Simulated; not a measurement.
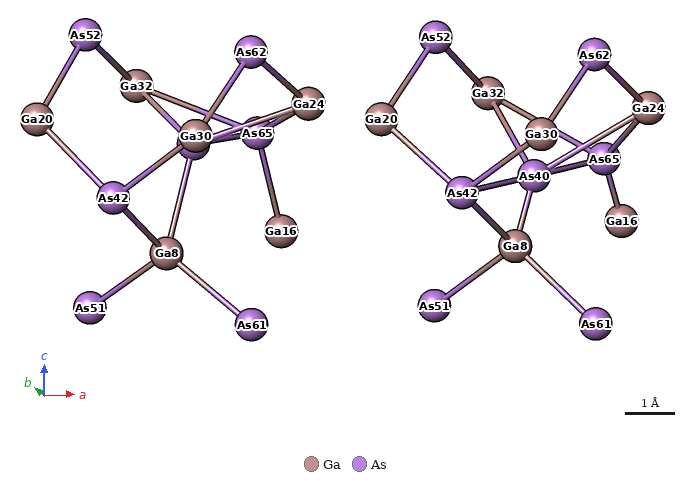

Two geometries of a defect cell of composition Ga32As33, drawn at one scale. One is the start of a relaxation, the other its converged end. Style: ball-and-stick. Shown: the atoms within 4.2 Å of the atom that moves most (axes of the cell of the calculation (origin shifted)), slightly off an axis.

These are results of an electronic-structure code, DFT, PBEsol, PAW, plane waves, not measurements. (plane-wave cutoff 420 eV; k-point mesh 1 × 1 × 1; mesh shifted by (0.25, 0.25, 0.25); collinear spin; atoms relaxed in a fixed cell; force threshold 0.03 eV/Å; at most 80 steps)

Question: Which of the two is the end point?

Answer: The left one is the relaxed one. Over 8 geometry steps the energy falls by 21.469 eV per cell of the calculation. Largest force component: 42 eV/Å at the start, 0.018 eV/Å at the end. The largest move is that of As40, 0.68 Å roughly along [1 1 3]. By element the largest moves are As 0.68 Å, Ga 0.31 Å. The cell doesn't change. Among the contacts that change: Ga8–As40 1.554 → 2.399 Å, Ga16–As65 1.571 → 2.362 Å, As40–As42 2.711 → 3.109 Å, As40–As52 3.535 → 3.188 Å. Bond angles that change, for instance: Ga24–As40–Ga32 92.4° → 113.5°, Ga8–As40–Ga24 132.4° → 119.5°, Ga8–As40–Ga32 130.7° → 119.4°. The run took 28 s on 1 × NVIDIA GB300 with 8 threads of Arm Neoverse-V2, peak memory 2.4 GiB.
